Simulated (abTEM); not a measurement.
# Atom columns of AlFe₃C along [001]: a STEM simulation

AlFe₃C in the cubic space group Pm3̄m, with a = 3.765 Å. Multislice simulation (abTEM) with 300 keV electrons focused to a probe of 25 mrad half-angle, through 45 Å of crystal along [001], averaged over 2 snapshots of vibrating atoms. The potential is that of free atoms plus the change by bonding from a density by PBE in GPAW (a 550 eV cutoff and 6 × 6 × 6 k-points). The annular bright-field detector collects from 12 to 25 mrad. Symbols in the lower left quarter mark the atom columns.

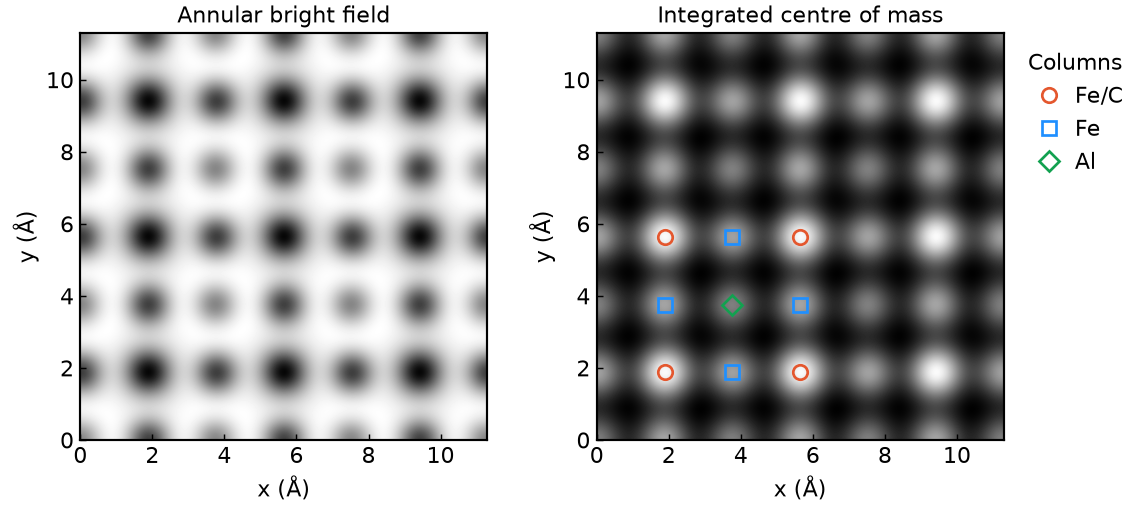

In the annular bright field atoms are dark: the Fe/C column lies about 22 % under the open gap, Fe about 17 % and Al about 11 %. The integrated centre-of-mass signal is built from the deflection of the beam and is bright on the atoms; here the Fe/C column is the brightest and Al the faintest of the columns. In the length of one repeat the Fe/C column holds two atoms and the Fe column one.

Whether AlFe₃C takes this structure at room conditions isn't tested here.

Cost of the run (abTEM, STEM image, AlFe3C): 42 s of wall time on 1 thread of AMD EPYC 9R14 (Zen 4), shared host.
